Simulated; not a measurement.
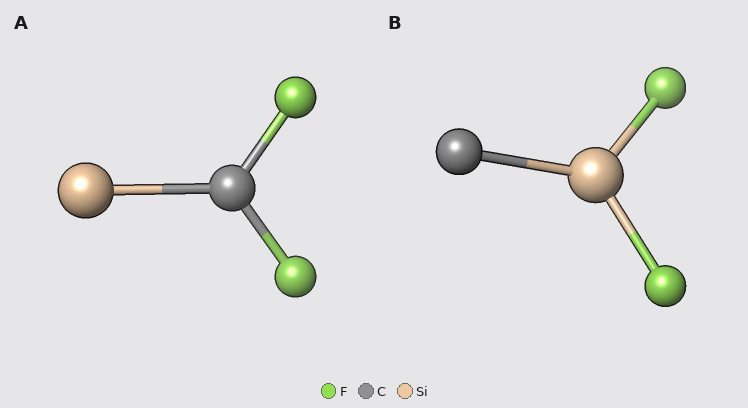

2 stationary structures of one formula. Geometries: PBE0-D4/def2-TZVP. Electronic energies: RHF-CCSD(T) (frozen core)/def2-TZVPP, without zero-point energy. No frequency run is at hand to confirm each as a minimum.

Question: Rank them by energy, lowest first.

Answer: B is lowest (C2v); A lies 0.373 eV above it (C2v).

Give E(B) − E(A) in eV at these levels too: PBE-D4/def2-TZVPP; PBE0-D4/def2-TZVP; PBE0-D4/def2-TZVPP; ωB97M-V/def2-TZVPP; B3LYP-D4/def2-TZVPP; r2SCAN-D4/def2-TZVPP; RHF-CCSD(T) (frozen core)/def2-TZVPP.

```tsv
level	E(B) − E(A) (eV)
PBE-D4/def2-TZVPP	+0.219
PBE0-D4/def2-TZVP	+0.081
PBE0-D4/def2-TZVPP	+0.077
ωB97M-V/def2-TZVPP	−0.174
B3LYP-D4/def2-TZVPP	−0.149
r2SCAN-D4/def2-TZVPP	−0.085
RHF-CCSD(T) (frozen core)/def2-TZVPP	−0.373
```

Cost: 14 timed runs behind this (inputs of 4 atoms) took 1.6 to 14 s of wall time each (median 4.8 s), on 2 threads of Arm Neoverse V1. The hosts were shared, and the program was a development build.
